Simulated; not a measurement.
# Stretching a chain: linear La chain

Runs of a linear La chain, by PBE; each point is a run of its own.

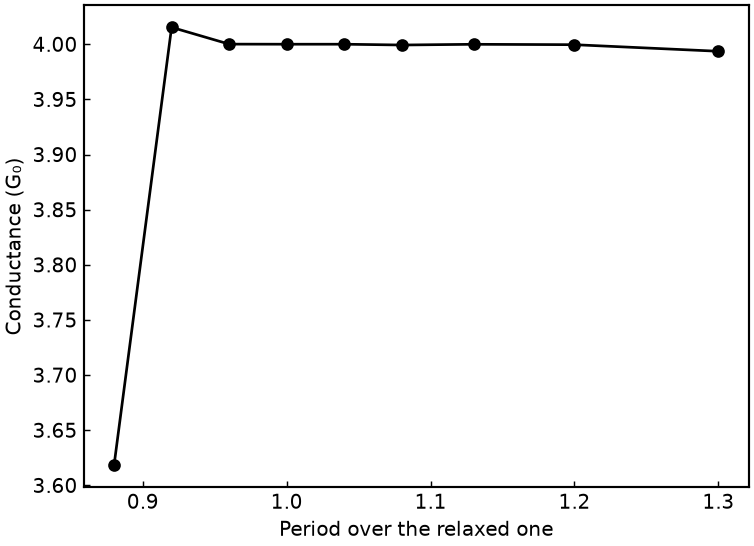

At the relaxed period the conductance is 4.00 G₀; squeezed to 0.88 of it the chain has 3.62 and drawn out to 1.30 it has 3.99. Single conductances are uncertain: the largest of the program's own error estimates, for resonances and band edges, reaches 8 %, and others add to it. The atoms stay evenly spaced along the axis here, where a real chain might bend, pair up or break. The values count the open channels of a perfect chain, without contacts. Thermal smearing keeps some of them from being whole numbers.

```
Period over the relaxed one  Conductance (G₀)
                       0.88               3.6
                       0.92               4.0
                       0.96               4.0
                          1               4.0
                       1.04               4.0
                       1.08               4.0
                       1.13               4.0
                        1.2               4.0
                        1.3               4.0
```

Values given without a source come from calculations.

Wall times in the study that this comes from, which may hold more runs than are used here (SCF and transmission, PBE, spin-polarised, La, 2 atoms, cutoff 420 eV), all on 4 threads of Arm Neoverse V2, shared host:

| k-mesh | runs | wall time |
| --- | --- | --- |
| 1×1×16 | 1 | 51 s |
| 1×1×15 | 2 | 43 to 51 s each |
| 1×1×14 | 1 | 44 s |
| 1×1×13 | 2 | 43 s each |
| 1×1×12 | 2 | 51 to 57 s each |
| 1×1×11 | 1 | 60 s |
